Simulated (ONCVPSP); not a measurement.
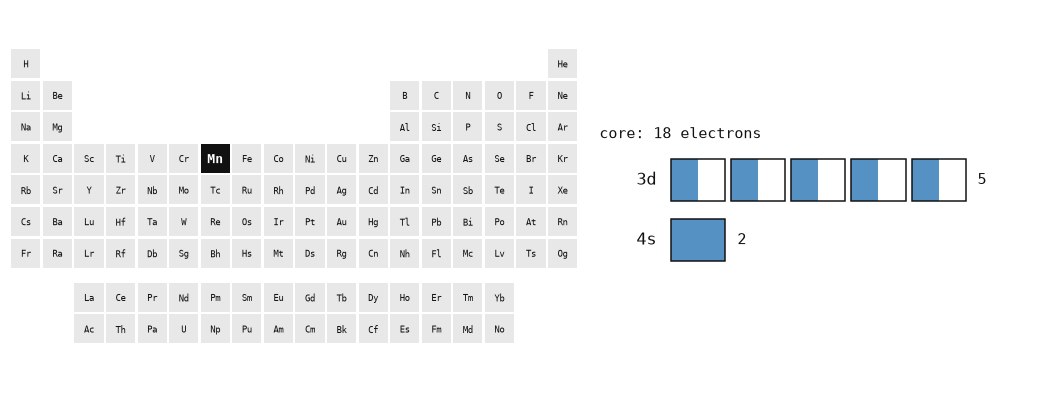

Left, the place of manganese in the periodic table; right, the valence shells of the reference configuration: a box for each of the 2l + 1 orbitals, shaded by the share of the shell that is filled, with the electron count at the right.

**Mn: pseudopotential generation**

System: manganese (Mn, Z = 25), core [Ar], reference valence 3d5 4s2, valence charge 7.
Method: ONCV potential, PBE, scalar-relativistic, made with ONCVPSP 4.0.1.

The input:
```
# ATOM AND REFERENCE CONFIGURATION
# atsym  z   nc   nv     iexc    psfile
  Mn 25.00    5    2        4      upf
#
#   n    l    f
    1    0    2.00
    2    0    2.00
    2    1    6.00
    3    0    2.00
    3    1    6.00
    3    2    5.00
    4    0    2.00
#
# PSEUDOPOTENTIAL AND OPTIMIZATION
# lmax
    2
#
#   l,   rc,      ep,       ncon, nbas, qcut
    0    2.15    0.00    4    8    3.80
    1    1.95    0.05    3    6    4.20
    2    1.70    0.00    3    8    8.70
#
# LOCAL POTENTIAL
# lloc, lpopt,  rc(5),   dvloc0
    4    5    1.55    0.00
#
# VANDERBILT-KLEINMAN-BYLANDER PROJECTORs
# l, nproj, debl
    0    2    0.40
    1    2    1.00
    2    2    1.70
#
# MODEL CORE CHARGE
# icmod, fcfact, rcfact
    3    4.50    1.50
#
# LOG DERIVATIVE ANALYSIS
# epsh1, epsh2, depsh
   -2.00    5.00    0.02
#
# OUTPUT GRID
# rlmax, drl
    6.00    0.01
#
# TEST CONFIGURATIONS
# ncnf
    4
# nvcnf
#   n    l    f
    2
    3    2    5.00
    4    0    1.00
#
    2
    3    2    5.00
    4    0    0.00
#
    2
    3    2    4.00
    4    0    0.00
#
    2
    3    2    6.00
    4    0    1.00
#
```

Hardware: 1 CPU thread, shared host.

Launched with:
```bash
oncvpsp.x < Mn.dat > Mn.out
```

The program's output (extracts):
```
ONCVPSP  (Optimized Norm-Conservinng Vanderbilt PSeudopotential)
scalar-relativistic version 4.0.1

#   n    l    f        energy (Ha)
    1    0    2.00    -2.3628157E+02
    2    0    2.00    -2.7339599E+01
    2    1    6.00    -2.3159010E+01
    3    0    2.00    -3.1560113E+00
    3    1    6.00    -2.0062648E+00
    3    2    5.00    -2.4883309E-01
    4    0    2.00    -1.8768735E-01

Reference configufation results
  iterations    28
  all-electron total energy (Ha)   -1.15829576D+03

Begin loop to  construct optimized pseudo wave functions
and semi-local pseudopoentials for all angular momenta

   Wellstate for l =  0  n =  5
     eigenvalue =   0.2123
     asymptotic potential =   0.7123
     half-point radius =  7.8610

Calculating optimized projector #   1

 for l=   0

    Fraction of norm inside rc  0.217979
    Optimizing pswf for qcut=   3.79 a_B^-1,  ecut=   7.19 Ha
    Residual kinetic energy error=  1.05D-05 Ha

    Energy error per electron        Cutoff
         Ha          eV             Ha
         0.01000     0.27211        2.52
         0.00100     0.02721        4.16
         0.00010     0.00272        5.45
         0.00001     0.00027        8.39

Calculating optimized projector #   2

 for l=   0

    Fraction of norm inside rc  0.118302
    Optimizing pswf for qcut=   3.79 a_B^-1,  ecut=   7.19 Ha
    Residual kinetic energy error=  7.22D-05 Ha

    Energy error per electron        Cutoff
         Ha          eV             Ha
         0.01000     0.27211        3.05
         0.00100     0.02721        5.05
         0.00010     0.00272        6.95
         0.00001     0.00027       15.53

   Wellstate for l =  1  n =  4
     eigenvalue =   0.0500
     asymptotic potential =   0.5500
     half-point radius =  4.9120

   Wellstate for l =  1  n =  5
     eigenvalue =   1.0500
     asymptotic potential =   1.5500
     half-point radius =  4.1921

Calculating optimized projector #   1

 for l=   1

    Fraction of norm inside rc  0.112061
    Optimizing pswf for qcut=   4.19 a_B^-1,  ecut=   8.79 Ha
    Residual kinetic energy error=  6.79D-04 Ha

    Energy error per electron        Cutoff
         Ha          eV             Ha
         0.01000     0.27211        0.98
         0.00100     0.02721        7.54
         0.00010     0.00272       29.98
         0.00001     0.00027       64.96

Calculating optimized projector #   2

 for l=   1

    Fraction of norm inside rc  0.177430
    Optimizing pswf for qcut=   4.19 a_B^-1,  ecut=   8.79 Ha
    Residual kinetic energy error=  1.12D-02 Ha

    Energy error per electron        Cutoff
         Ha          eV             Ha
         0.01000     0.27211        9.07
         0.00100     0.02721       36.29
         0.00010     0.00272       59.07

   Wellstate for l =  2  n =  5
     eigenvalue =   1.4512
     asymptotic potential =   1.9512
     half-point radius =  4.3176

Calculating optimized projector #   1

 for l=   2

    Fraction of norm inside rc  0.804509
    Optimizing pswf for qcut=   8.69 a_B^-1,  ecut=  37.77 Ha
    Residual kinetic energy error=  6.93D-06 Ha

    Energy error per electron        Cutoff
         Ha          eV             Ha
         0.01000     0.27211       25.44
         0.00100     0.02721       30.17
         0.00010     0.00272       33.66
         0.00001     0.00027       38.36

Calculating optimized projector #   2

 for l=   2

    Fraction of norm inside rc  0.098234
    Optimizing pswf for qcut=   8.69 a_B^-1,  ecut=  37.77 Ha
    Residual kinetic energy error=  2.42D-05 Ha

    Energy error per electron        Cutoff
         Ha          eV             Ha
         0.01000     0.27211       25.39
         0.00100     0.02721       31.03
         0.00010     0.00272       35.17
         0.00001     0.00027       48.73

Construct Vanderbilt / Kleinmman-Bylander projectors

B matrix Hermiticity error, ll=   0
   1   2    9.3867E-06

  Orthonormal projector coefficients -1.0112E+01  1.9714E+00

B matrix Hermiticity error, ll=   1
   1   2    3.3938E-05

  Orthonormal projector coefficients -5.9015E+00  1.5796E+00

B matrix Hermiticity error, ll=   2
   1   2   -1.2059E-04

  Orthonormal projector coefficients -6.7694E+00 -2.0086E+00

Model core correction analysis
  based on d2Exc/dn_idn_j

d2excae - all-electron derivatives

   -2.495667D-02   -7.567417D-03
   -7.565503D-03   -3.080628D-02

d2excps - pseudofunction derivatives with no core correction

   -4.984113D-02   -8.569883D-03
   -8.567325D-03   -3.202521D-02

rms 2nd derivative error    1.247729E-02

rmatch, rhocmatch    1.3673    1.4827

Teter function model core charge with specified parameters

d2excps - pseudofunction derivatives with core correction

   -3.525126D-02   -6.982101D-03
   -6.980815D-03   -2.965472D-02

rms 2nd derivative error    5.195891E-03

Pseudoatom total energy  -14.372203

Diagnostic tests using Vanderbilt-Kleinman-Bylander pseudopotentials
  1 or more projectors used as specified by nproj input data

   l    rcore       rmatch      e in        delta e   norm test  slope test

   0   2.1543619   2.2197729  -0.1876873  -0.0000003   1.0000200   1.0000152
run_diag: lschvkbbe ERROR   2   1   0  60  2.12312657E-01  1.41081391E-01
   0   2.1543619   2.2197729   0.2123127  -0.0712313   0.0528929   0.0754867

   1   1.9577217   2.0171624   0.0500000  -0.0003426   1.0003345   1.0003345
run_diag: lschvkbbe ERROR   2   2   1  60  1.04999998E+00  8.94999986E-01
   1   1.9577217   2.0171624   1.0500000  -0.1550000   0.0985934   0.1803459

   2   1.7060722   1.7578722  -0.2488331  -0.0000371   1.0000366   0.9999765
   2   1.7060722   1.7578722   1.4511669  -0.0000896   1.0001953   1.0001953

 Testing for bound ghosts
   n   l    E NL Schr. Eq   E Basis Diag.   E Cutoff

       0                       -5.612640     56.01  WARNING - GHOST(-)
   1   0       -0.187688       -0.177499     56.01

       1                       -1.395217     39.40  WARNING - GHOST(-)
   2   1       -0.050369        0.012772     39.40

   3   2       -0.248870       -0.247321    118.45

 Testing for highly-localized positive-energy ghosts
       l    <radius>/rc     E Basis Diag.   E Cutoff

       0        0.997255        1.966027     56.01  WARNING - GHOST(+)

Test configuration 0

   n   l     f        eae           eps        diff
   1   0  2.0000 -236.28156533
   2   0  2.0000  -27.33959878
   2   1  6.0000  -23.15901013
   3   0  2.0000   -3.15601129
   3   1  6.0000   -2.00626481
   3   2  5.0000   -0.24883309   -0.24887023   -3.71D-05
   4   0  2.0000   -0.18768735   -0.18768760   -2.50D-07

    Total energies and differences
      AE_ref= -1.15829576D+03  AE_tst= -1.15829576D+03  dif=  0.00D+00
      PS_ref= -1.43722030D+01  PS_tst= -1.43722030D+01  dif=  3.73D-14
      PSP excitation error= -3.73D-14

Test configuration 1

   n   l     f        eae           eps        diff
   1   0  2.0000 -236.58646210
   2   0  2.0000  -27.63769634
   2   1  6.0000  -23.45768062
   3   0  2.0000   -3.45823770
   3   1  6.0000   -2.30896586
   3   2  5.0000   -0.54785911   -0.54766330    1.96D-04
   4   0  1.0000   -0.43650685   -0.43864904   -2.14D-03

    Total energies and differences
      AE_ref= -1.15829576D+03  AE_tst= -1.15798646D+03  dif=  3.09D-01
      PS_ref= -1.43722030D+01  PS_tst= -1.40621203D+01  dif=  3.10D-01
      PSP excitation error= -7.86D-04

Test configuration 2

psatom: WARNING lschvkbb convergence error n,l,iter=   1   0  38
ea(ii),et,emin,emax -5.387506E-01 -5.529710E-01 -5.529710E-01 -5.529710E-01
run_config: WARNING for fully non-local PS atom, stg. 1
 WARNING no output for configuration 3

Test configuration 3

psatom: WARNING lschvkbb convergence error n,l,iter=   1   0  17
ea(ii),et,emin,emax -3.976490E-01 -4.158202E-01 -4.158202E-01 -4.158202E-01
run_config: WARNING for fully non-local PS atom, stg. 1
 WARNING no output for configuration 4

Test configuration 4

   n   l     f        eae           eps        diff
   1   0  2.0000 -236.12811541
   2   0  2.0000  -27.16457790
   2   1  6.0000  -22.98603441
   3   0  2.0000   -2.99934911
   3   1  6.0000   -1.85485360
   3   2  6.0000   -0.12399283   -0.12143712    2.56D-03
   4   0  1.0000   -0.15189843   -0.15397959   -2.08D-03

    Total energies and differences
      AE_ref= -1.15829576D+03  AE_tst= -1.15830893D+03  dif= -1.32D-02
      PS_ref= -1.43722030D+01  PS_tst= -1.43824274D+01  dif= -1.02D-02
      PSP excitation error= -2.95D-03
```

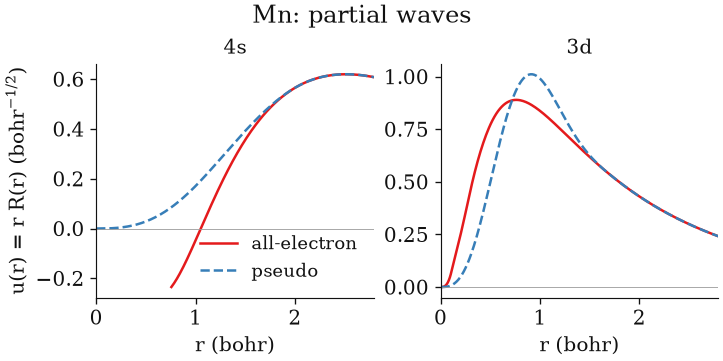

Pseudo-waves (dashed) against the all-electron radial functions (solid). The innermost oscillations of some all-electron curves aren't drawn. Reference configuration 3d5 4s2.

- Matching radii: 4s at 2.15 bohr; 3d at 1.70 bohr. The curves merge smoothly, so the plot gives these only roughly.
- Nodes of the pseudo-waves: 4s has no node; 3d has no node. The potential isn't sound: its ghost test gives GHOST(-) flagged for s at -152.7 eV, p at -38.0 eV; GHOST(+) flagged for s at 53.5 eV.

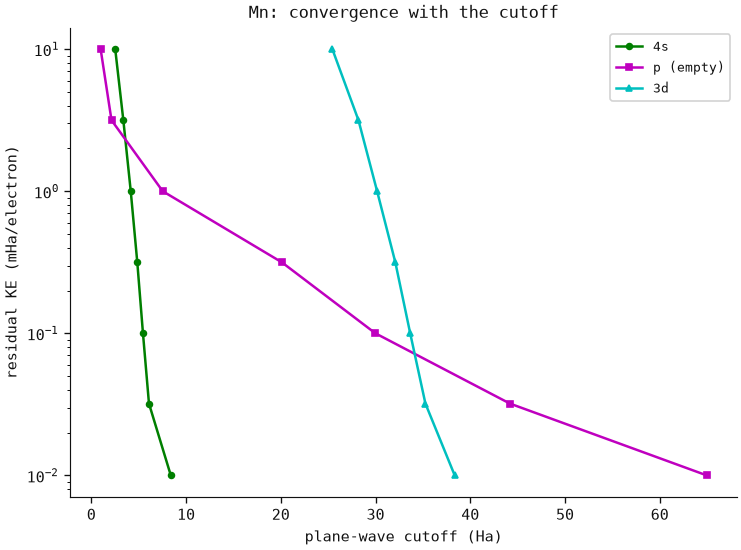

Residual kinetic energy of the pseudo-waves (the first of each channel, and further valence shells) beyond the plane-wave cutoff, as the generator prints it.

- Hardest wave at 1 mHa per electron: 3d, with rc = 1.70 bohr and qcut = 8.7 1/bohr. The optimisation minimises, but can't always remove, the kinetic energy above qcut²/2 = 37.8 Ha, and a larger rc would as a rule soften the wave at some cost in transferability.
- Cutoffs for the occupied states: 30 Ha for 1 mHa and 34 Ha for 0.1 mHa per electron. The first is set by 3d.
- Cutoffs for 1 mHa per electron: 3d: 30 Ha; p (empty): 7.5 Ha; 4s: 4.2 Ha.

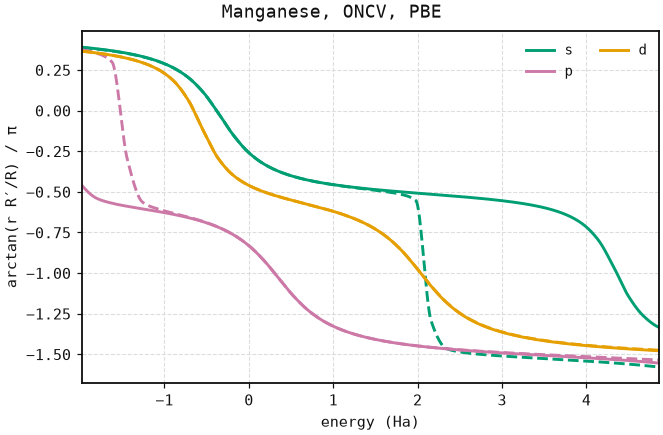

Unwrapped phase arctan(r R′/R) in units of π against energy, all-electron (solid) and pseudo (dashed); the pseudo phase is matched to the all-electron one at the reference energy. Here R(r) is the radial function. A near-vertical step is a level narrower than the spacing of the points behind the curves. Not drawn: f: not judged.

- Ghost states: Going away from the reference energies, the phases part by more than π/2 in: s at about 2.1 Ha (above its reference energy, pseudo phase lower, at the flagged ghost); p at about -1.5 Ha (below its reference energy, pseudo phase higher, at the flagged ghost). Such a step is either a state that only one of the two atoms has or an ordinary level shifted in energy. The separate test gives: GHOST(-) flagged for s at -152.7 eV, p at -38.0 eV; GHOST(+) flagged for s at 53.5 eV. The other bound ghosts lie below the range of the plot.
- Range over which the phases agree within 0.05 rad: s: up to about 1.8 Ha; p: between about -1.1 and 4.7 Ha; d: over the whole range drawn.

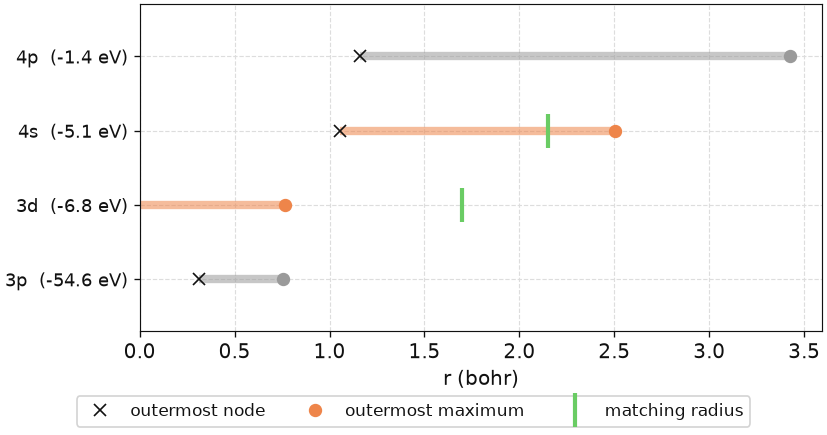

Outer shells of the all-electron reference atom: each bar runs from the outermost node (or the nucleus) to the outermost maximum of u(r); the tick is the radius chosen for the pseudo-wave. Shells without a tick have no pseudo-wave of their own. Levels, nodes and maxima are from ld1.x, scalar-relativistic.

- Radii against the shells: 3d: 1.70 bohr, outside the maximum; 4s: 2.15 bohr, between node and maximum.

Key numbers:

- outcome: generated, with a ghost state
- cutoffs needed: 30 Ha and 34 Ha (the cutoffs at which the residual kinetic energy of the hardest occupied pseudo-wave falls to 1 and 0.1 mHa per electron)
- ghost test: GHOST(-) flagged for s at -152.7 eV, p at -38.0 eV; GHOST(+) flagged for s at 53.5 eV
- configuration tests: 2 of 4 tests not solved
- rms error of d²Exc/dni dnj: 12.48 mHa without and 5.20 mHa with the model core
- largest excitation error among the tests solved: -80 meV (all-electron minus pseudo) for 3d6 4s1
- range over which the phases arctan(r R′/R) at the test radius agree within 0.05 rad (a looser test near the poles than one of phase shifts): s: up to about 1.8 Ha; p: between about -1.1 and 4.7 Ha; d: over the whole range computed; f: not judged, local potential alone
- wall time: 4.7 s

Remarks:

The potential has a bound ghost state, so it can't be used as it stands. Warnings of the program, in the generation or the tests: psatom: WARNING lschvkbb convergence error n,l,iter= 1 0 17; psatom: WARNING lschvkbb convergence error n,l,iter= 1 0 38.
